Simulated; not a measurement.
# HfB₂/WS₂/NbC, plane by plane

A film of WS₂ between HfB₂ and NbC, with empty space beyond the electrodes. The atoms were relaxed with PBE with D3(BJ) dispersion.

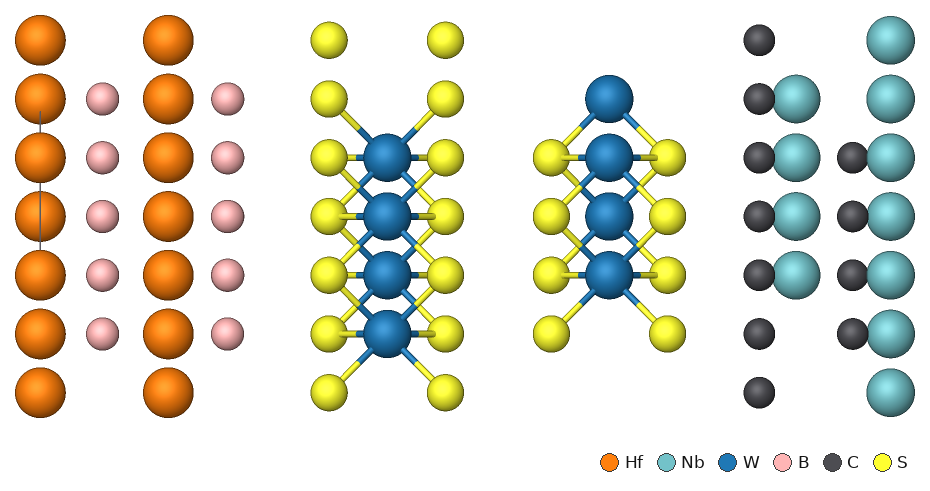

Left to right the picture shows four planes of HfB₂, six planes that each hold W or S, and four planes of NbC. From its first to its last plane the WS₂ film measures 9.13 Å. Next to it the electrodes' nearest planes stand 2.74 Å away on the left and 2.48 Å on the right. To share one net in the plane, the materials are stretched (+) or compressed (−) along the interface: HfB₂ by +0.6 % and NbC by −0.4 %.

| plane | atoms | distance to the next (Å) |
| --- | --- | --- |
| 1 | 1 Hf | 1.68 |
| 2 | 2 B | 1.77 |
| 3 | 1 Hf | 1.60 |
| 4 | 2 B | 2.74 |
| 5 | 1 S | 1.57 |
| 6 | 1 W | 1.57 |
| 7 | 1 S | 2.86 |
| 8 | 1 S | 1.56 |
| 9 | 1 W | 1.57 |
| 10 | 1 S | 2.48 |
| 11 | 1 C | 0.99 |
| 12 | 1 Nb | 1.53 |
| 13 | 1 C | 1.02 |
| 14 | 1 Nb |  |

The run (relaxation of atoms, PBE+D3(BJ), HfNbB2WCS2, 16 atoms, k-mesh 8×8×1, cutoff 420 eV) took 70 s on 4 threads of Arm Neoverse V1, shared host.
